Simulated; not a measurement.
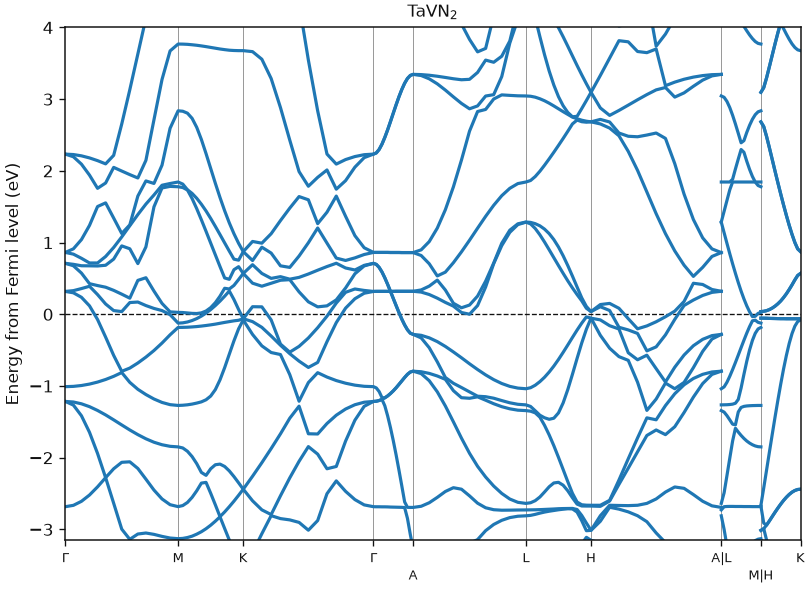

Band structure. Energies are counted from the Fermi level.

Calculation on TaVN2, space group P6/mmm (No. 191), 4 atoms in the cell.

Computed with an electronic-structure code: DFT PBE, scalar-relativistic, plane waves, PAW, no spin polarisation, 18×18×6 k mesh, Gaussian smearing of 0.1 eV.

Q: Metal, semiconductor or insulator?

A: A metal: 4 bands cross the Fermi level along this path.

Q: Which levels at K lie nearest to the Fermi level?

A: At K the nearest levels lie 0.06 eV below and 0.57 eV above the Fermi level.

The run has no spin polarisation, so a magnetic state may lie lower. The structure is an invented one, so it need not be a known or stable phase. Spin-orbit coupling is left out, which matters for Ta.

Time and hardware: a run of the PBE single point behind this took 2.2 min (wall time) on one thread of Intel Xeon Platinum 8259CL (Skylake/Cascade Lake). Shared host; development build.
